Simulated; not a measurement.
A series of calculations on C₂H₈BClO₂

## 1. Relaxation

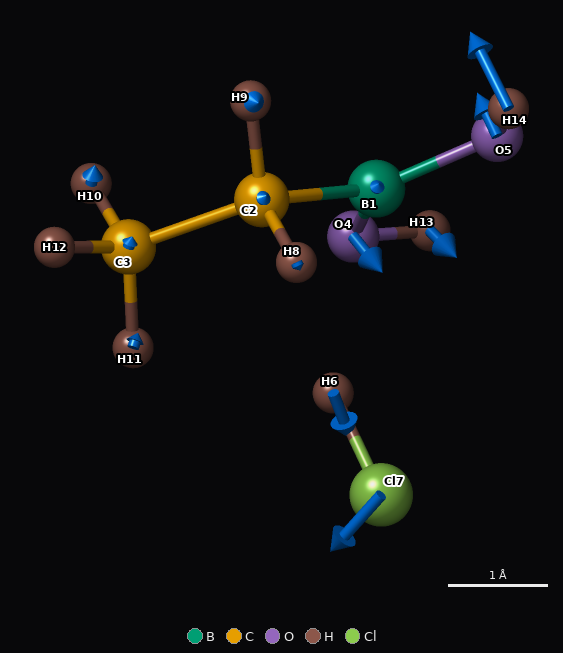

A relaxation of C$_{2}$H$_{8}$BClO$_{2}$. The starting structure is drawn; blue arrows show the displacements, at their true length. The two geometries are superimposed by the best rigid fit.

A ball-and-stick model, seen at a tilt.

The run was meant to prepare an end point of a later path (reaction) calculation, from a guessed geometry; whether the relaxed structure still is that end point isn't judged here.

The calculation used an electronic-structure code, RKS PBE0-D4/def2-SVP. (no spin polarisation; force threshold 0.03 eV/Å; at most 50 steps)

### Describe the change and its energy.

After 19 accepted moves (21 points after the start) the energy has fallen by 0.223 eV. Largest force component: 0.8 eV/Å at the start, 0.029 eV/Å at the end. The line search rejected the trial steps at points 6, 20 of the run, counted from 0. The forces were under the threshold at step 14 (counted from 0), but the run went on from there. H14 moves most after the best rigid fit: 0.93 Å. Largest moves by element: H 0.93 Å, Cl 0.88 Å, O 0.57 Å, C 0.13 Å, B 0.11 Å. Near-neighbour distances that change, for instance: B1–C2 1.589 → 1.574 Å, B1–O4 1.366 → 1.376 Å, H6–Cl7 1.315 → 1.310 Å. Bond angles that change, for instance: B1–C2–H9 106.8° → 110.2°, B1–C2–H8 108.4° → 106.1°. Among other motions, groups turn about B1–C2 by about 30°. The run took 87 s on 4 threads of Arm Neoverse N1 (shared host), peak memory 0.33 GiB.

## 2. Relaxation

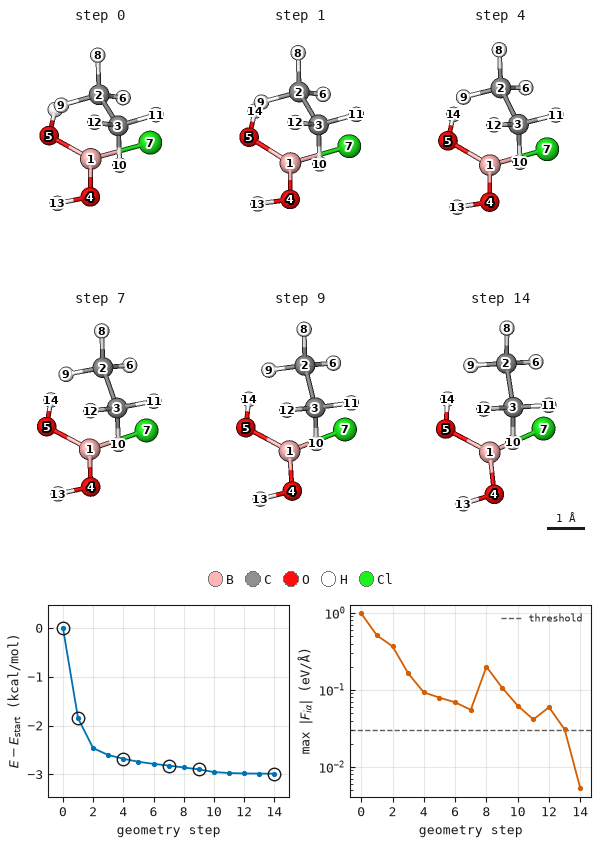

Frames of a relaxation of C₂H₈BClO₂, marked on the history of the run. The picture is a ball-and-stick view, seen from a free direction.

The run was meant to prepare an end point of a later path (reaction) calculation, from a guessed geometry; whether the relaxed structure still is that end point isn't judged here.

Method: RKS PBE0-D4/def2-SVP. Set-up: no spin polarisation; force threshold 0.03 eV/Å; at most 50 steps.

Describe the path.

Over 14 geometry steps the energy falls by 2.99 kcal/mol. The largest force component goes from 0.98 to 0.0053 eV/Å. H9 moves most after the best rigid fit: 0.68 Å. Largest moves by element: H 0.68 Å, O 0.47 Å, C 0.46 Å, B 0.30 Å, Cl 0.24 Å. Near-neighbour distances that change, for instance: B1–Cl7 1.830 → 1.776 Å, C2–H6 1.086 → 1.101 Å, B1–O4 1.344 → 1.348 Å. The run took 59 s on 4 threads of Arm Neoverse N1, with other jobs on the host, peak memory 0.32 GiB. From step 0 to 1: B1 moves most (0.19 Å), energy −1.85 kcal/mol. From step 1 to 4: H6 moves most (0.21 Å), energy −0.83 kcal/mol. From step 4 to 7: H9 moves most (0.19 Å), energy −0.14 kcal/mol. From step 7 to 9: H14 moves most (0.18 Å), energy −0.08 kcal/mol. From step 9 to 14: H14 moves most (0.19 Å), energy −0.09 kcal/mol.

```tsv
step	E − E(0), kcal/mol	largest force component, eV/Å
0	0.00	0.9845
1	-1.85	0.5117
2	-2.46	0.3689
3	-2.60	0.1643
4	-2.68	0.0929
5	-2.74	0.0795
6	-2.79	0.0691
7	-2.82	0.0552
8	-2.86	0.2002
9	-2.90	0.1072
10	-2.95	0.0625
11	-2.97	0.0414
12	-2.98	0.0597
13	-2.98	0.0307
14	-2.99	0.0053
```

Limits of the set-up: the start holds two separate molecules, 2.4 Å apart at their closest, whose relative position is a soft coordinate.

## 3. Path

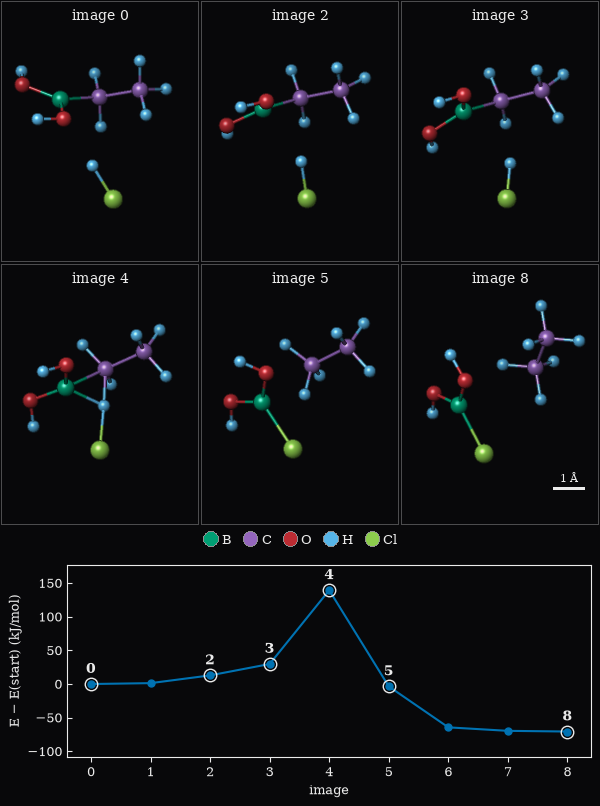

A search for the minimum-energy path of C$_{2}$H$_{8}$BClO$_{2}$ by the nudged elastic band. Images are numbered from 0 (start) to 8 (end). The picture is a ball-and-stick view, seen from a free direction.

Method: RKS PBE0-D4/def2-SVP. Run with 7 movable images; climbing image; force threshold 0.05 eV/Å; iteration limit 60; starting path through a guess of the saddle point.

Q: Describe the mechanism and the energy profile.

A: Forward barrier 139.4 kJ/mol, backward barrier 210.0 kJ/mol, with image 4 at the top; the reaction energy is −70.6 kJ/mol. Breaking: B–C (1.57 → 3.54 Å), Cl–H (1.31 → 3.16 Å). Forming: B–Cl (3.77 → 1.78 Å), C–H (3.07 → 1.10 Å). The band converged in 15 iterations, with a climbing image at the top. At the top, the vibrational analysis gives one imaginary mode (780i cm⁻¹), as a transition state must have.
